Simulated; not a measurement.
# antimonene bilayer: electron bands in an electric field

Antimonene bilayer; a = 4.080 Å in the plane. Computed with PBE (a plane-wave cutoff of 420 eV and 12 × 12 × 1 k-points). The field stands at right angles to the layer. Each panel has its zero at its own valence-band top.

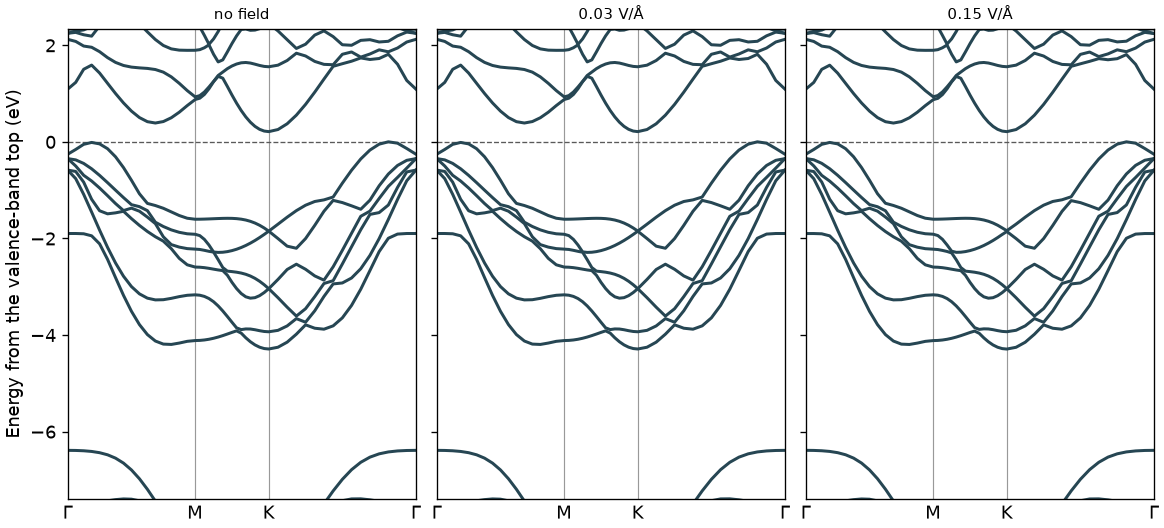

```
   field  gap on the path (eV)  smallest vertical gap (eV)                                     valence top  conduction bottom
no field                  0.21                        1.31  between Γ and K (about 19 % of the way from Γ)                  K
0.03 V/Å                  0.21                        1.31  between Γ and K (about 19 % of the way from Γ)                  K
0.15 V/Å                  0.21                        1.31  between Γ and K (about 19 % of the way from Γ)                  K
```

The gap on this path changes by less than 0.01 eV. Spin–orbit coupling is left out.

Wall times of the underlying runs (PBE-D3(BJ), Sb, 4 atoms, k-mesh 12×12×1, cutoff 420 eV), all on 4 threads of Arm Neoverse V2, shared host:

| run | runs | wall time |
| --- | --- | --- |
| SCF, bands and DOS | 1 | 19 s |
| SCF and bands | 2 | 13 to 14 s each |
